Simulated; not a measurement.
**Run report: GaH2Cl, nudged elastic band**

- system: GaH2Cl
- method: RKS PBE0/def2-SVP

It belongs to a series of runs on one base structure; here: band between the two ends. Figures and captions count atoms from 1; the log counts them from 0 in places.

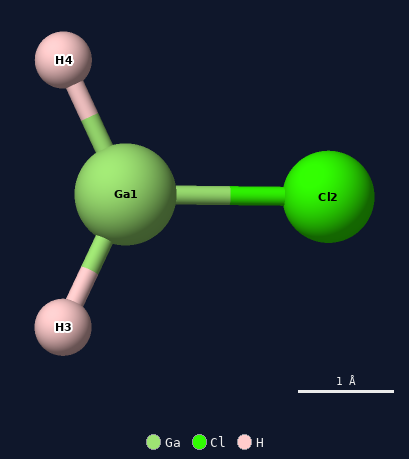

Fig. 1: The input geometry (ball-and-stick view, seen on its broad side; atoms are numbered from 1 in the order of the input). Sticks mark near contacts.

**Input file**
```yaml
crystal:
  periodic: [false, false, false]
  atoms:
    - { symbol: Ga, position_ang: [0.45405, 0.0, 0.077798] }
    - { symbol: Cl, position_ang: [0.821871, 0.0, 2.202847] }
    - { symbol: H, position_ang: [1.731139, 0.0, -0.81632] }
    - { symbol: H, position_ang: [-1.049461, 0.0, -0.334125] }
basis:
  gaussian: { orbitals: def2-SVP }
hamiltonian:
  xc: pbe0
neb:
  order_check: false
  images: 7
  f_tol: 0.05
  max_iterations: 60
  final_atoms:
    - { symbol: Ga, position_ang: [-0.41490521, 0.0, -1.03445902] }
    - { symbol: Cl, position_ang: [1.40102994, 0.0, 1.30109094] }
    - { symbol: H, position_ang: [2.51610816, 0.0, 0.65553313] }
    - { symbol: H, position_ang: [-1.54463389, 0.0, 0.20803495] }
  initial_path:
    images:
      - { positions_ang: [[0.45405, 0.0, 0.077798], [0.821871, 0.0, 2.202847], [1.731139, 0.0, -0.81632], [-1.049461, 0.0, -0.334125]] }
      - { positions_ang: [[0.34049426, 0.0, 0.05842333], [1.00352335, 0.0, 2.12359841], [1.74074032, 0.0, -0.60526072], [-1.12715893, 0.0, -0.44656103]] }
      - { positions_ang: [[0.22693853, 0.0, 0.03904866], [1.1851757, 0.0, 2.04434983], [1.75034164, 0.0, -0.39420144], [-1.20485686, 0.0, -0.55899705]] }
      - { positions_ang: [[0.11338279, 0.0, 0.019674], [1.36682805, 0.0, 1.96510124], [1.75994296, 0.0, -0.18314216], [-1.2825548, 0.0, -0.67143308]] }
      - { positions_ang: [[-0.00017294, 0.0, 0.00029933], [1.54848039, 0.0, 1.88585265], [1.76954428, 0.0, 0.02791712], [-1.36025273, 0.0, -0.78386911]] }
      - { positions_ang: [[-0.10385601, 0.0, -0.25839026], [1.51161778, 0.0, 1.73966223], [1.95618525, 0.0, 0.18482112], [-1.40634802, 0.0, -0.53589309]] }
      - { positions_ang: [[-0.20753907, 0.0, -0.51707985], [1.47475517, 0.0, 1.5934718], [2.14282622, 0.0, 0.34172512], [-1.45244331, 0.0, -0.28791708]] }
      - { positions_ang: [[-0.31122214, 0.0, -0.77576944], [1.43789255, 0.0, 1.44728137], [2.32946719, 0.0, 0.49862913], [-1.4985386, 0.0, -0.03994106]] }
      - { positions_ang: [[-0.41490521, 0.0, -1.03445902], [1.40102994, 0.0, 1.30109094], [2.51610816, 0.0, 0.65553313], [-1.54463389, 0.0, 0.20803495]] }
```

Hardware: 1 thread of Intel Xeon (Granite Rapids), 32 GiB of memory available, shared host.

Launched with:
```bash
dft run input.yaml --threads 1 --pin off --max-ram 2048MiB --backend cpu --events-out ev --progress --plain --runs-dir out
```

**Output**
```
Engine: dft, x86_64-unknown-linux-gnu
Functional definition: PBE0
  parameter a = 0.25
  parameter kappa = 0.804
  parameter beta = 0.06672455060314922
  exchange = (1 - a)*pbe_x(kappa = kappa, mu = beta*pi^2/3) + a*exact_x
  correlation = pbe_c(beta = beta)
618 factors; integrals over basis functions are off by at most 3.1e-4 eV
mean field evaluation 1: about -64911.7986 eV, gradient 2.2e1 eV
mean field evaluation 2: about -64911.5385 eV, gradient 2.7e1 eV
mean field evaluation 4: about -64912.5729 eV, gradient 1.8e-1 eV
mean field evaluation 8: about -64912.5737 eV, gradient 4.1e-3 eV
mean field -64912.57373420 eV, -2385.4930854089 hartree, gradient 2.8e-5 eV, S^2 0.000000; 0 other end points of the search recorded, 0 dependent functions left out
the calculation of the forces begins
reference -64912.57375896 eV, -2385.4930863191 hartree; 25, 25 occupied and 35, 35 virtual orbitals, 618 factors
619 factors; integrals over basis functions are off by at most 1.1e-3 eV
mean field evaluation 16: about -64910.6129 eV, gradient 2.1e0 eV
mean field -64910.61171070 eV, -2385.4209823754 hartree, gradient 1.7e-5 eV, S^2 0.000000; 0 other end points of the search recorded, 0 dependent functions left out
[... from here on the field's lines of each further geometry are left out, up to the last ...]
NEB iter   1: max|band force component| = 9.730e0 eV/Å  barrier→ = 4.0409 eV  barrier← = 2.0789 eV  Δτ_max = 0.1931 Å  (231 SCF iters)
NEB iter   2: max|band force component| = 3.780e0 eV/Å  barrier→ = 2.8530 eV  barrier← = 0.8910 eV  Δτ_max = 0.1969 Å  (200 SCF iters)
NEB iter   3: max|band force component| = 1.507e0 eV/Å  barrier→ = 2.3872 eV  barrier← = 0.4252 eV  Δτ_max = 0.2000 Å  (192 SCF iters)
NEB iter   4: max|band force component| = 1.519e0 eV/Å  barrier→ = 2.4249 eV  barrier← = 0.4629 eV  Δτ_max = 0.0999 Å  (197 SCF iters)
NEB iter   5: max|band force component| = 4.610e-1 eV/Å  barrier→ = 2.3838 eV  barrier← = 0.4218 eV  CI = image 4  Δτ_max = 0.0932 Å  (188 SCF iters)
NEB iter   6: max|band force component| = 1.648e-1 eV/Å  barrier→ = 2.3827 eV  barrier← = 0.4207 eV  CI = image 4  Δτ_max = 0.0784 Å  (189 SCF iters)
NEB iter   7: max|band force component| = 6.449e-2 eV/Å  barrier→ = 2.3811 eV  barrier← = 0.4191 eV  CI = image 4  Δτ_max = 0.0719 Å  (187 SCF iters)
the calculation of the forces begins
reference -64910.58820735 eV, -2385.4201186432 hartree; 25, 25 occupied and 35, 35 virtual orbitals, 621 factors
619 factors; integrals over basis functions are off by at most 1.5e-3 eV
mean field evaluation 608: about -64910.1930 eV, gradient 4.1e-5 eV
mean field -64910.19300066 eV, -2385.4055950653 hartree, gradient 1.1e-5 eV, S^2 0.000000; 1 other end points of the search recorded, 0 dependent functions left out
the calculation of the forces begins
reference -64910.19302383 eV, -2385.4055959166 hartree; 25, 25 occupied and 35, 35 virtual orbitals, 619 factors
NEB iter   8: max|band force component| = 2.985e-2 eV/Å  barrier→ = 2.3807 eV  barrier← = 0.4187 eV  CI = image 4  Δτ_max = 0.0000 Å  (363 SCF iters)
```

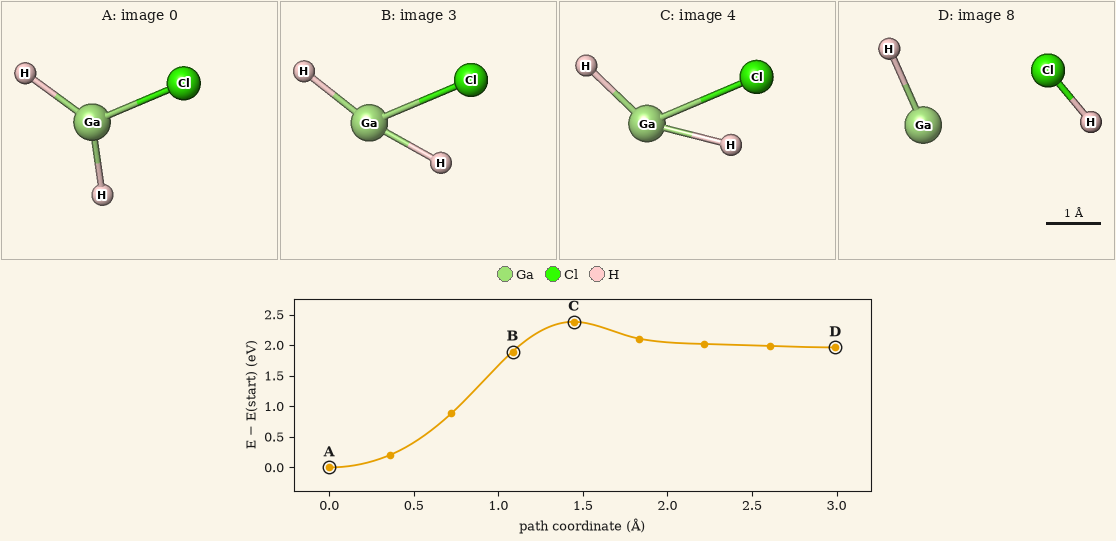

Fig. 2: Images of the last band (counted from 0; ball-and-stick, seen at a tilt) above the energy along the path; the line is a cubic interpolation that uses the forces. The highest image is number 4, 2.381 eV above the start and 0.419 eV above the end (the climbing image); the end lies 1.962 eV above the start. The path is 2.99 Å long. The band converged in 8 iterations.

```
Total energy: -64910.19302383 eV, -2385.4055959166 hartree
Atom 0 at     0.249084     0.000000    -0.553798 Å, force     0.005602    -0.000000    -0.013800 eV/Å
Atom 1 at     1.302640    -0.000000     1.802460 Å, force     0.003252     0.000000     0.001522 eV/Å
Atom 2 at     1.734224    -0.000000     0.212055 Å, force    -0.012225    -0.000000     0.005491 eV/Å
Atom 3 at    -1.328349    -0.000000    -0.330517 Å, force     0.003371     0.000000     0.006787 eV/Å
Dipole moment:    -0.168757     0.000000    -0.471956 e Å
this run last wrote the band of iteration 8 to [file]
```

**The last band as extended XYZ (Å, eV, eV/Å)**
```
4
Properties=species:S:1:pos:R:3:forces:R:3 image=0 energy=-64912.57373
Ga    0.4541    0.0000    0.0778    0.0000   0.0000   0.0003
Cl    0.8219    0.0000    2.2028    0.0006   0.0000   0.0000
H     1.7311    0.0000   -0.8163   -0.0011   0.0000   0.0007
H    -1.0495    0.0000   -0.3341    0.0005   0.0000  -0.0009
4
Properties=species:S:1:pos:R:3:forces:R:3 image=1 energy=-64912.36856
Ga    0.3616    0.0000   -0.0054    0.1879   0.0000   0.4620
Cl    0.9627    0.0000    2.0728   -0.4091   0.0000   0.4243
H     1.7968    0.0000   -0.5711   -0.0695   0.0000  -0.8521
H    -1.1635    0.0000   -0.3660    0.2907   0.0000  -0.0342
4
Properties=species:S:1:pos:R:3:forces:R:3 image=2 energy=-64911.68967
Ga    0.3058    0.0000   -0.1465    0.2276   0.0000   1.4015
Cl    1.0745    0.0000    1.9466   -0.8781   0.0000   0.6010
H     1.8222    0.0000   -0.3022    0.2585   0.0000  -1.8037
H    -1.2449    0.0000   -0.3676    0.3920   0.0000  -0.1988
4
Properties=species:S:1:pos:R:3:forces:R:3 image=3 energy=-64910.68042
Ga    0.2766    0.0000   -0.3442    0.2071   0.0000   1.4579
Cl    1.1835    0.0000    1.8678   -0.8731   0.0000   0.4788
H     1.7903    0.0000   -0.0381    0.3918   0.0000  -1.7152
H    -1.2927    0.0000   -0.3553    0.2742   0.0000  -0.2215
4
Properties=species:S:1:pos:R:3:forces:R:3 image=4 energy=-64910.19300
Ga    0.2491    0.0000   -0.5538    0.0056   0.0000  -0.0138
Cl    1.3026    0.0000    1.8025    0.0033   0.0000   0.0015
H     1.7342    0.0000    0.2121   -0.0122   0.0000   0.0055
H    -1.3283    0.0000   -0.3305    0.0034   0.0000   0.0068
4
Properties=species:S:1:pos:R:3:forces:R:3 image=5 energy=-64910.46838
Ga    0.1219    0.0000   -0.7830   -0.1482   0.0000  -0.3935
Cl    1.4742    0.0000    1.7300    0.1826   0.0000  -0.0560
H     1.7810    0.0000    0.4098    0.0502   0.0000   0.3876
H    -1.4196    0.0000   -0.2267   -0.0846   0.0000   0.0620
4
Properties=species:S:1:pos:R:3:forces:R:3 image=6 energy=-64910.55545
Ga   -0.1120    0.0000   -0.9135   -0.0221   0.0000  -0.0427
Cl    1.5833    0.0000    1.6753    0.0124   0.0000  -0.0125
H     2.0447    0.0000    0.4611    0.0429   0.0000   0.0457
H    -1.5584    0.0000   -0.0926   -0.0331   0.0000   0.0095
4
Properties=species:S:1:pos:R:3:forces:R:3 image=7 energy=-64910.58818
Ga   -0.2698    0.0000   -0.9589   -0.0418   0.0000  -0.0046
Cl    1.4986    0.0000    1.5068   -0.0558   0.0000  -0.0061
H     2.3273    0.0000    0.5220    0.0944   0.0000   0.0078
H    -1.5985    0.0000    0.0603    0.0031   0.0000   0.0029
4
Properties=species:S:1:pos:R:3:forces:R:3 image=8 energy=-64910.61171
Ga   -0.4149    0.0000   -1.0345    0.0017   0.0000   0.0013
Cl    1.4010    0.0000    1.3011   -0.0004   0.0000  -0.0075
H     2.5161    0.0000    0.6555   -0.0013   0.0000   0.0043
H    -1.5446    0.0000    0.2080    0.0000   0.0000   0.0019
```

**Results in brief**

```json
{"quantity": "outcome", "value": "converged"}
{"quantity": "highest image above the start", "value": "2.381 eV"}
{"quantity": "highest image above the end", "value": "0.419 eV"}
{"quantity": "wall time", "value": "49 s"}
{"quantity": "peak memory", "value": "0.13 GiB"}
```

**Notes**

Whether the highest image is a saddle point, and of what order, was not checked.
